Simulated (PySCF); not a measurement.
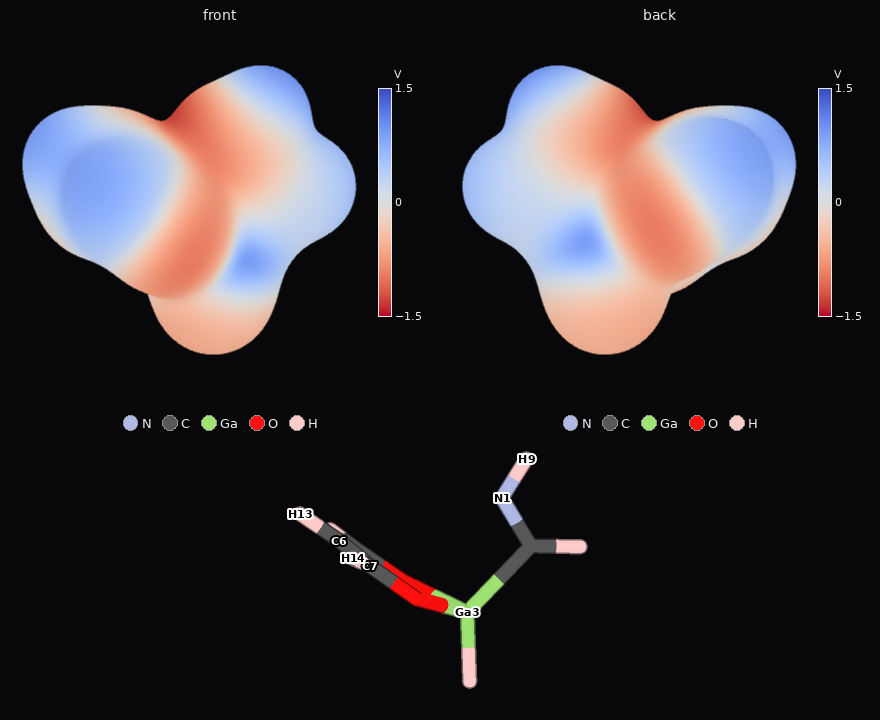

*C4H6GaNO2. The electrostatic potential painted on the density surface at 0.001 e/bohr³, seen from the front and from behind; the colour scale runs from red (negative) to blue (positive). The bare structure is drawn below in the same view.*

Geometry: GFN2-xTB.

Computed with PBE0/def2-SVPD, SCF density, gas phase (PySCF 2.14.0).

```yaml
atoms:
  - { symbol: N, position_ang: [1.9269, 0.0082, 0.9290] }
  - { symbol: C, position_ang: [2.3176, -0.5116, -0.1547] }
  - { symbol: Ga, position_ang: [0.6458, -0.6488, -1.3109] }
  - { symbol: O, position_ang: [-0.2397, 1.0821, -1.1546] }
  - { symbol: C, position_ang: [-1.0932, 1.4221, -0.2859] }
  - { symbol: C, position_ang: [-1.7542, 0.5787, 0.5955] }
  - { symbol: C, position_ang: [-1.5259, -0.7898, 0.5946] }
  - { symbol: O, position_ang: [-0.7259, -1.4180, -0.1566] }
  - { symbol: H, position_ang: [2.6343, 0.1616, 1.6546] }
  - { symbol: H, position_ang: [3.3658, -0.7941, -0.3310] }
  - { symbol: H, position_ang: [0.3718, -1.1699, -2.7406] }
  - { symbol: H, position_ang: [-1.3443, 2.4922, -0.2547] }
  - { symbol: H, position_ang: [-2.4721, 0.9927, 1.2826] }
  - { symbol: H, position_ang: [-2.1077, -1.4057, 1.2954] }
```

Which sites attract a positive test charge, and which a negative one?

A positive charge is drawn to the negative regions and a negative charge to the positive ones. The most negative region (about −1.2 V) lies over N1, the most positive (about +0.9 V) over Ga3 and H9. N1 is a likely acceptor of a hydrogen bond.

What dipole moment does the calculation give?

Its dipole moment is 1.78 D.

Time and hardware: the TDDFT PBE0/def2-SVPD run behind this (14 atoms in its input) needed 49 s (wall time) on one thread of Arm Neoverse V2, with a peak memory of 0.93 GiB. The host was shared with other jobs.
